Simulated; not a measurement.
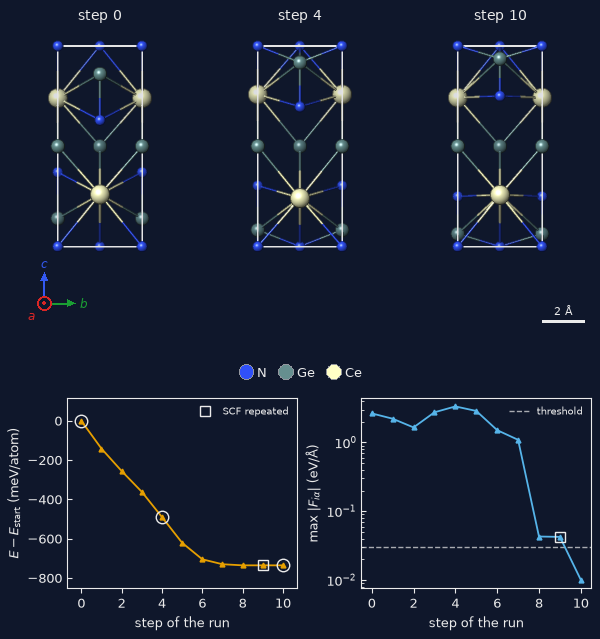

Frames of a relaxation of crystalline CeGe$_{2}$N$_{2}$ (a generated structure, set up in P4/nmm), marked on the history of the run. The picture is a ball-and-stick view of the cell of the calculation, seen along the a axis.

The start is a swapped structure.

Theory: DFT, PAW plane waves, PBE.

Input
```yaml
crystal:
  lattice:
    - [4.107824, 0.0, 0.0]
    - [0.0, 4.107824, 0.0]
    - [0.0, 0.0, 9.775459]
  atoms:
    - { symbol: "N", position: [0.0, 0.0, 0.0] }
    - { symbol: "N", position: [0.5, 0.5, 0.0] }
    - { symbol: Ge, position: [0.0, 0.5, 0.86] }
    - { symbol: Ge, position: [0.5, 0.0, 0.14] }
    - { symbol: Ce, position: [0.0, 0.5, 0.26] }
    - { symbol: Ce, position: [0.5, 0.0, 0.74] }
    - { symbol: Ge, position: [0.0, 0.0, 0.5] }
    - { symbol: Ge, position: [0.5, 0.5, 0.5] }
    - { symbol: "N", position: [0.0, 0.5, 0.63] }
    - { symbol: "N", position: [0.5, 0.0, 0.37] }
kpoints:
  mp_grid: { grid: [6, 6, 3], shift: [0, 0, 0] }
magnetization:
  spin_polarized: false
scf:
  occupations: { method: fermi_dirac, width: 0.0665 }
  lower_state_search: "off"
hamiltonian:
  pseudopotentials: { kind: paw }
  xc: pbe
basis:
  ecutwfc: 420
  fft_grid_basis: typed
relax:
  max_steps: 40
  f_tol: 0.03
output:
  forces: true
  stress: true
  eigenvalues: true
  populations: true
  elf: true
  write_potential: true
  volumetric_format: npy
  dos:
    e_range: [-12, 8]
    de: 0.05
    projected: { site_lists: { Ce: [Ce], Ge: [Ge], "N": ["N"] } }
  bader: false
checkpoint:
  read: saved_state
```

Command:
```bash
dft run input.yaml --threads 2 --pin off --max-ram 3584MiB --backend cpu --events-out ev --progress --plain --runs-dir out
```

Describe the path.

Answer. Over 9 accepted moves (10 points after the start) the energy falls by 735 meV per atom. Largest force component: 2.6 eV/Å at the start, 0.01 eV/Å at the end. 1 step only repeated the SCF at the same geometry. The largest moves, 1.17 Å, are those of N9 and N10. N9 goes along +c. Largest moves by element: N 1.17 Å, Ge 0.75 Å, Ce 0.02 Å. The cell stays as it was. Among the contacts that change: Ge3–Ce5 3.910 → 3.142 Å, Ge3–N9 2.248 → 1.822 Å, Ge3–Ce6 3.133 → 3.470 Å, N1–Ge3 2.468 → 2.146 Å. Bond angles that change, for instance: Ce5–N10–Ce5 139.4° → 177.0°, Ce6–Ge3–Ce6 136.0° → 113.7°, Ge4–N10–Ce5 69.7° → 91.5°. The space group stays P4/nmm (No. 129). Cost: 2.3 min on 2 threads of Arm Neoverse V2, on a shared host, peak memory 0.61 GiB. From step 0 to 4: N atoms move most (0.65 Å), energy −490 meV per atom. From step 4 to 10: N atoms move most (0.52 Å), energy −246 meV per atom.

| step | E − E(0), meV/atom | largest force component, eV/Å | note |
| --- | --- | --- | --- |
| 0 | 0.00 | 2.6479 |  |
| 1 | -141.16 | 2.2155 |  |
| 2 | -255.08 | 1.6546 |  |
| 3 | -361.05 | 2.7466 |  |
| 4 | -489.54 | 3.3434 |  |
| 5 | -620.49 | 2.8726 |  |
| 6 | -704.37 | 1.5101 |  |
| 7 | -729.49 | 1.0931 |  |
| 8 | -735.09 | 0.0429 |  |
| 9 | -735.09 | 0.0424 | same geometry, SCF repeated |
| 10 | -735.13 | 0.0101 |  |

Limits of the set-up: 4f states are treated without a Hubbard U.
